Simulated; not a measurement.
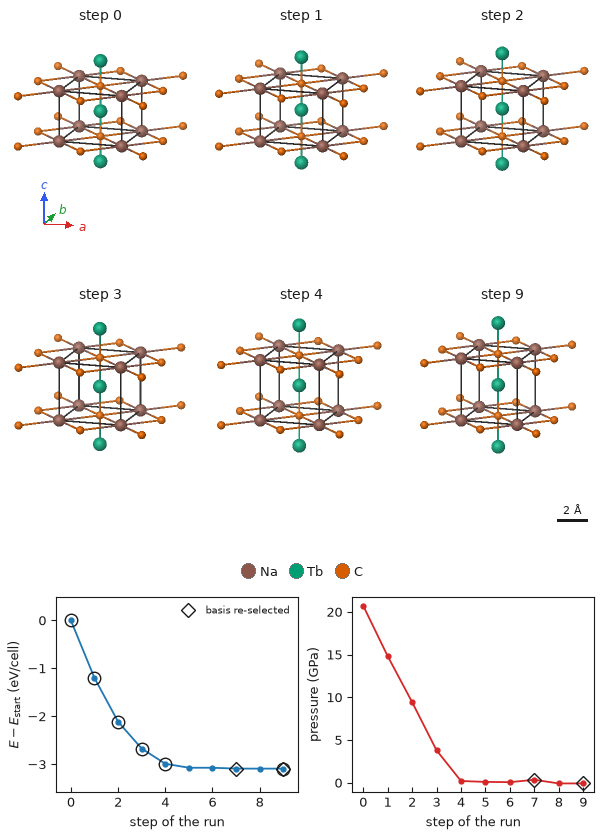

Frames of a relaxation of a crystal of NaTbC (a generated structure, set up in P4/mmm) (coarse preliminary run), marked on the history of the run. Style: ball-and-stick. Shown: the cell of the calculation, slightly off an axis.

Level of theory: DFT PBE, scalar-relativistic, plane waves, PAW; 4f electrons in the core of a trivalent norm-conserving potential. Settings: plane-wave cutoff 690 eV; k-point mesh 4 × 4 × 6; occupations gaussian; smearing width 0.1 eV; no spin polarisation; cell and atoms relaxed; force threshold 0.04 eV/Å; at most 70 steps.

> Describe the path.

No atom moves by more than 0.005 Å relative to the cell. Cell: a = b 4.492 → 4.022 Å (−10.5 %), c 3.547 → 4.363 Å (+23.0 %). Volume −1.4 %. Near-neighbour distances that change, for instance: Tb–Tb 3.547 → 4.363 Å, C–Tb 1.774 → 2.181 Å, C–Na 3.176 → 2.844 Å, Na–Tb 3.638 → 3.584 Å. The space group stays P4/mmm (No. 123). The energy falls by 3.088 eV per cell of the calculation in 7 accepted moves (9 points after the start). All forces vanish by symmetry, so only the cell relaxes. The pressure goes from 20.74 to −0.07 GPa. The SCF was repeated twice at an unchanged geometry on a basis and grid sized afresh for the cell, which shifted the energy by 17.3 meV per cell of the calculation at most. From step 0 to 1: volume +4.4 %, energy −1.200 eV per cell of the calculation. From step 1 to 2: volume +3.9 %, energy −0.911 eV per cell of the calculation. From step 2 to 3: volume +2.7 %, energy −0.560 eV per cell of the calculation. From step 3 to 4: volume −3.7 %, energy −0.316 eV per cell of the calculation. From step 4 to 9: volume −8.1 %, energy −0.102 eV per cell of the calculation.

```tsv
step	E − E(0), meV/atom	pressure, GPa	volume, Å³/atom	note
0	0.00	20.74	23.855	
1	-399.91	14.84	24.895	
2	-703.49	9.46	25.870	
3	-890.08	3.81	26.578	
4	-995.53	0.21	25.590	
5	-1023.34	0.11	23.490	
6	-1023.48	0.08	23.375	
7	-1029.24	0.36	23.375	same geometry, new basis
8	-1029.48	-0.07	23.519	
9	-1029.49	-0.07	23.519	same geometry, new basis
```

Run time: the PBE cell relaxation behind this (3 atoms in its input) needed 38 s of wall time on one thread of Arm Neoverse V1, with a peak memory of 0.36 GiB. Command: `dft run input.yaml --threads 1 --pin off --max-ram 2560MiB --backend cpu --events-out ev --progress --plain --runs-dir out`. The host was shared, so the time is rough. The program was a development build.
